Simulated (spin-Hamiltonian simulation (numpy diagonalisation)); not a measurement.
# Zeeman diagram of Cr⁵⁺

Levels of a spin Hamiltonian for Cr⁵⁺ with the field along z. Spin S = 1/2; g = 1.9771, 1.9818 and 1.9616 along x, y and z; A⊥(⁵³Cr) = 48.4 MHz and A∥(⁵³Cr) = 108 MHz.

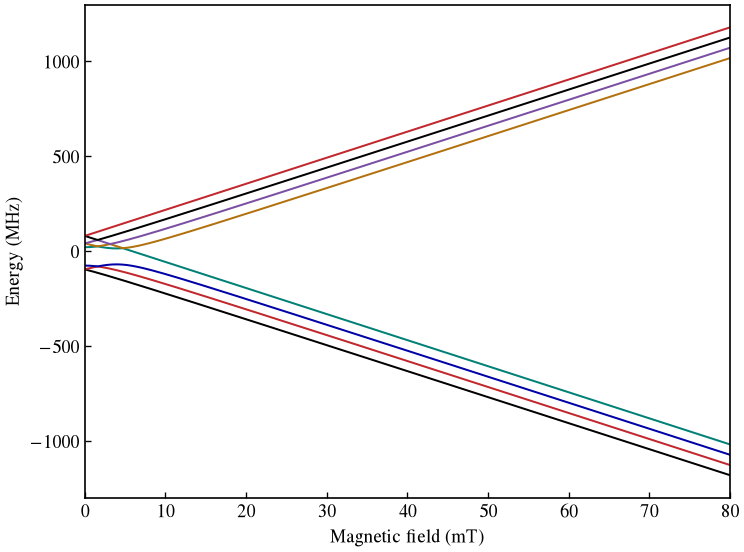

The diagram has 8 levels: 2S + 1 = 2 for the electron spin times 2I + 1 = 4 for the ⁵³Cr nucleus. At zero field they fall into five groups between 0 and 176 MHz above the lowest. The splitting comes from the hyperfine coupling alone. Towards strong fields the slopes approach ±g μ_B/2h = ±13.7 GHz/T. Within each bundle neighbouring levels end up about |A|/2 = 54.0 MHz apart, with A the hyperfine coupling along z.

Values given without a source come from calculations.
